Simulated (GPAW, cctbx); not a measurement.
# Spherical atoms fitted to a bonded crystal: Si

Si, hexagonal, space group P6₃/mmc (No. 194); a = 3.857 Å and c = 6.369 Å. X-ray intensities were simulated from a PBE density from GPAW (a 450 eV cutoff and 6 × 6 × 3 k-points), with known thermal motion and noise (60,000 counts for the strongest reflection, and 1.5 % on top), and then refined in cctbx with spherical atoms, as is usual. The goodness of fit tells how far the misfit exceeds the noise, for three ranges of the data; d is the spacing of the reflecting planes.

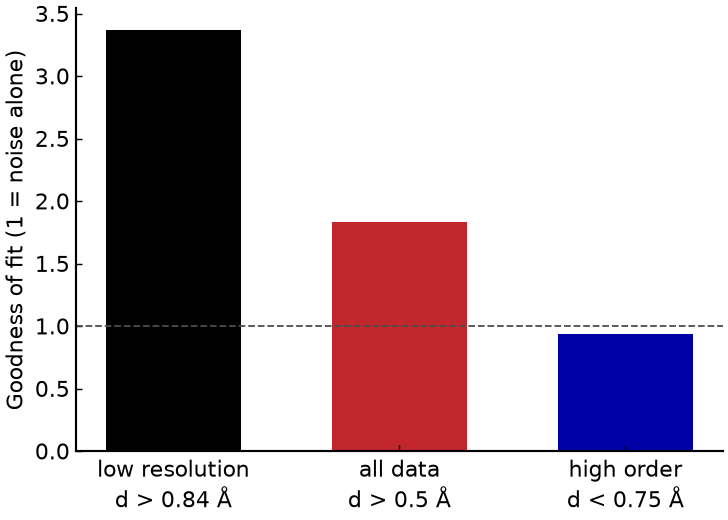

With the low-resolution data alone the goodness of fit is 3.4, with the high-order data 0.9. The shared and shifted outer electrons show at low angles; at high angles the cores do nearly all of the scattering, and they stay spherical. In all three fits the displacement parameters stay within 5 % or three standard uncertainties of the true ones.

```
          data  unique reflections  goodness of fit  R1 (%)
low resolution                  39             3.37    0.76
      all data                 161             1.83    0.55
    high order                 108             0.94    0.32
```

This is not the usual form of Si, which has the space group Fd3̄m.

Measured cost of the runs behind these results (Si), on shared hosts:

| program | run | level | atoms | k-mesh | cutoff | hardware | runs | wall time |
| --- | --- | --- | --- | --- | --- | --- | --- | --- |
| GPAW | SCF and density | PBE | 4 | 6×6×3 | 450 eV | 4 MPI ranks of Arm Neoverse V2 | 1 | 3.5 s |
| cctbx | simulated reflections | – | – | – | – | 1 thread of Arm Neoverse V2 | 1 | 0.17 s |
| cctbx | refinement | – | – | – | – | 1 thread of Arm Neoverse V2 | 3 | 0.21 s each |

Each time is that of one step. Some steps read the files of earlier runs, which need not all be listed here.
